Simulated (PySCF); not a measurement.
# C4H12SSi: NMR shielding calculation

- system: C4H12SSi, SMILES CS[Si](C)(C)C
- method: GIAO PBE0/pcSseg-1 NMR shielding, non-relativistic, IEF-PCM chloroform (PySCF 2.14.0)

The geometry comes from this level: PBE0-D3(BJ)/def2-SVP. Figures and captions count atoms from 1; the log counts them from 0 in places.

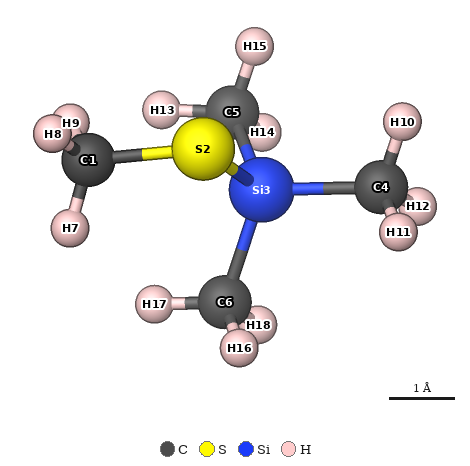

Fig. 1: The structure as given in the input (ball-and-stick view, seen at a tilt; atoms are numbered from 1 in the order of the input).

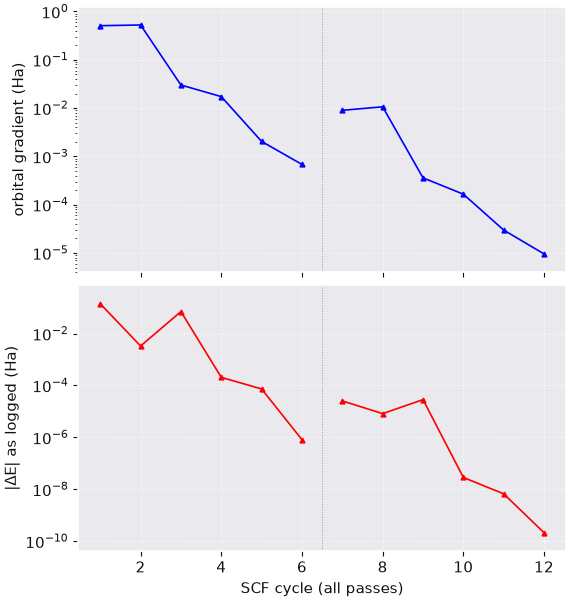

Fig. 2: Convergence of the self-consistent field: orbital gradient and size of the energy change against the SCF cycle. The dotted line marks the change from a coarse to the final integration grid. The first 6 cycles use a coarse grid, the final grid takes over at cycle 7, and the field converges after 12 cycles in all.

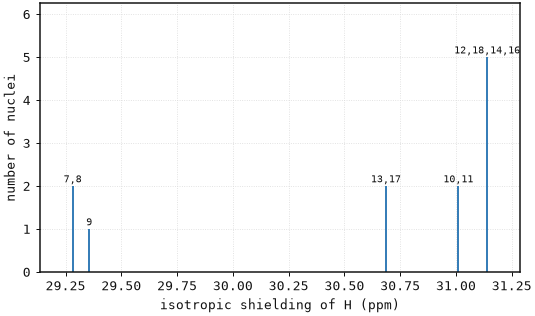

Fig. 3: Isotropic shieldings of the hydrogen nuclei in this fixed geometry, labelled by atom number; shielding grows to the right, so chemical shift grows to the left. The least shielded is H7 (29.3 ppm), the most shielded H15 (31.2 ppm).

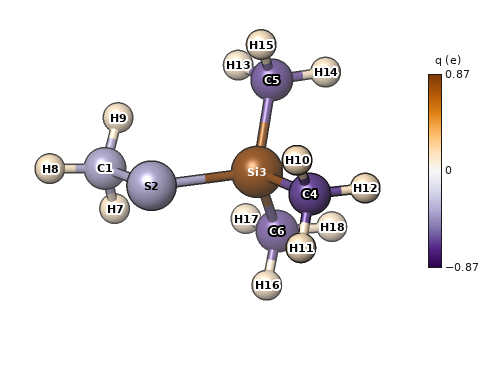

Fig. 4: Mulliken charges, as the colour of each atom (ball-and-stick view, seen at a tilt; atoms are numbered from 1 in the order of the input; Mulliken charges depend strongly on the basis). By element: C −0.63 to −0.41, S −0.38, Si +0.83 and H +0.15 to +0.17 e.

The input and output of the run follow.

Input file:
```
{"job": {"xc": "PBE0", "basis": "pcSseg-1", "solvent": "chloroform", "kind": "nmr", "pop": true}, "charge": 0, "multiplicity": 1}
C      2.120872    -1.553968     0.279882
S      1.888766     0.045892    -0.556728
Si    -0.206232     0.413014    -0.185503
C     -0.572616     2.003748    -1.107463
C     -0.510887     0.620386     1.657820
C     -1.245067    -1.007375    -0.845692
H      1.575720    -2.360331    -0.232008
H      3.194803    -1.780837     0.242502
H      1.812970    -1.514988     1.334702
H      0.056407     2.828287    -0.738120
H     -0.384910     1.886650    -2.185391
H     -1.626902     2.291384    -0.972129
H     -0.229063    -0.285198     2.217579
H     -1.577023     0.815919     1.858430
H      0.076977     1.461339     2.055642
H     -1.050097    -1.168761    -1.916894
H     -1.029959    -1.946876    -0.312877
H     -2.318275    -0.790831    -0.717016
```

The first line tells a small driver script what to run in PySCF; the rest is the geometry in Å.

Launched with:
```bash
OMP_NUM_THREADS=1 python <driver script> task.json out
```

Output:
```
coarse grid: 15032 points
cycle   1  E = -846.7881405497  dE =  1.413e-01  |g| = 5.079e-01  |ddm| = 3.626e+00
cycle   2  E = -846.7848161409  dE =  3.324e-03  |g| = 5.252e-01  |ddm| = 8.602e-01
cycle   3  E = -846.8551825684  dE = -7.037e-02  |g| = 3.005e-02  |ddm| = 4.301e-01
cycle   4  E = -846.8553883866  dE = -2.058e-04  |g| = 1.728e-02  |ddm| = 6.411e-02
cycle   5  E = -846.8554617420  dE = -7.336e-05  |g| = 2.039e-03  |ddm| = 2.342e-02
cycle   6  E = -846.8554625540  dE = -8.120e-07  |g| = 6.823e-04  |ddm| = 3.049e-03
final grid: 132968 points
cycle   7  E = -846.8921630929  dE = -2.540e-05  |g| = 8.991e-03  |ddm| = 2.384e-02
cycle   8  E = -846.8921548679  dE =  8.225e-06  |g| = 1.063e-02  |ddm| = 1.593e-02
cycle   9  E = -846.8921833298  dE = -2.846e-05  |g| = 3.595e-04  |ddm| = 8.850e-03
cycle  10  E = -846.8921833584  dE = -2.856e-08  |g| = 1.652e-04  |ddm| = 5.146e-04
cycle  11  E = -846.8921833650  dE = -6.655e-09  |g| = 2.982e-05  |ddm| = 1.493e-04
cycle  12  E = -846.8921833653  dE = -2.119e-10  |g| = 9.573e-06  |ddm| = 4.019e-05
converged SCF energy = -846.8921833653

GIAO shielding tensors (ppm)
atom      isotropic    diamagn.    paramagn.     s11        s22        s33       span
  0 C      173.032     250.677     -77.645    162.909    165.646    190.540     27.632
  1 S      686.280    1060.519    -374.239    612.634    634.076    812.130    199.497
  2 Si     329.011     881.225    -552.214    301.234    338.294    347.505     46.271
  3 C      185.295     255.226     -69.931    180.829    182.858    192.197     11.368
  4 C      185.314     256.266     -70.951    172.455    187.029    196.459     24.004
  5 C      184.965     256.439     -71.474    172.926    186.465    195.503     22.577
  6 H       29.279      30.725      -1.446     23.378     27.786     36.674     13.296
  7 H       29.284      28.509       0.776     23.255     26.181     38.417     15.163
  8 H       29.356      31.043      -1.687     23.285     28.419     36.365     13.080
  9 H       31.006      30.479       0.527     26.471     28.794     37.753     11.282
 10 H       31.015      30.521       0.494     26.463     28.798     37.783     11.321
 11 H       31.065      30.256       0.809     26.578     28.216     38.402     11.824
 12 H       30.671      32.190      -1.519     25.904     29.616     36.493     10.589
 13 H       31.133      31.059       0.074     26.670     28.334     38.394     11.724
 14 H       31.228      31.102       0.126     27.081     28.358     38.246     11.164
 15 H       31.182      31.250      -0.069     27.059     28.351     38.135     11.075
 16 H       30.701      32.429      -1.728     26.071     29.604     36.427     10.357
 17 H       31.091      31.104      -0.013     26.690     28.272     38.309     11.619
```

Results in brief:

| quantity | value |
| --- | --- |
| outcome | converged |
| total energy | −846.892183 hartree |
| HOMO | −6.65 eV |
| LUMO | 0.89 eV |
| dipole moment | 2.49 D |
| isotropic shielding, C | 173.0 to 185.3 ppm |
| isotropic shielding, S | 686.3 ppm |
| isotropic shielding, Si | 329.0 ppm |
| isotropic shielding, H | 29.3 to 31.2 ppm |
| hardware | 1 CPU thread, shared host |
| wall time | 24 s |
| peak memory | 1.1 GiB |

Hardware used: one thread of Arm Neoverse V1. The machine was shared with other jobs.
